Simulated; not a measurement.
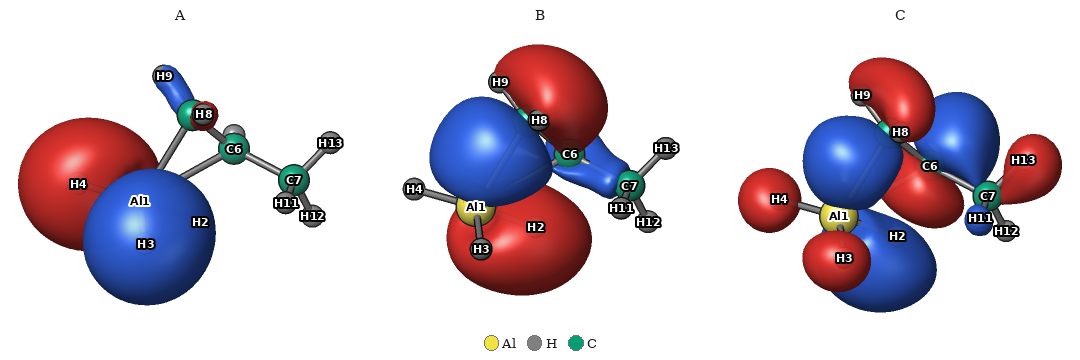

*C₃H₉Al. Three frontier orbitals at ±0.08 Å⁻³ᐟ² (red and blue are the two phases), in no order.*

A transition-state structure; geometry: PBE0-D4/def2-TZVP.

Computed with an electronic-structure code, RKS PBE0-D4/def2-TZVPP.

```xyz
13

Al    0.3144   -0.7086    1.5487
H    -1.1354   -0.7152    0.7391
H     1.1363   -1.9901    1.1035
H     0.1051   -0.1136    3.0028
C     0.8744    0.8749    0.2493
C    -0.3973    0.5445   -0.2303
C    -0.5761   -0.2040   -1.5128
H     1.7431    0.5308   -0.3014
H     0.9971    1.7528    0.8720
H    -1.2320    1.1653    0.0805
H     0.1788   -0.9849   -1.6200
H    -1.5645   -0.6551   -1.5928
H    -0.4439    0.5031   -2.3386
```

Q: Which picture is the HOMO−1, the HOMO and the LUMO?

A: A is the HOMO−1 (−8.01 eV). By Hirshfeld shares it lies mainly on Al1 (about 35 %), H4 (about 30 %) and H3 (about 30 %). B is the HOMO (−7.26 eV). By Hirshfeld shares it lies mainly on C5 (about 35 %), H2 (about 25 %), Al1 (about 25 %) and C6 (about 10 %). C is the LUMO (−1.05 eV). By Hirshfeld shares it lies mainly on C6 (about 30 %), Al1 (about 20 %), C5 (about 15 %) and H2 (about 10 %).

Q: What is the HOMO–LUMO gap?

A: 6.21 eV between the orbital energies.

The PBE0-D4/def2-TZVPP run behind this (13 atoms in its input) took 3.1 s of wall time on 4 threads of Arm Neoverse V1. Launch command: `dft run in.yaml --threads 4 --pin off --events-out ev --progress --plain --max-ram 9574MiB`. The host was shared, and the program was a development build.
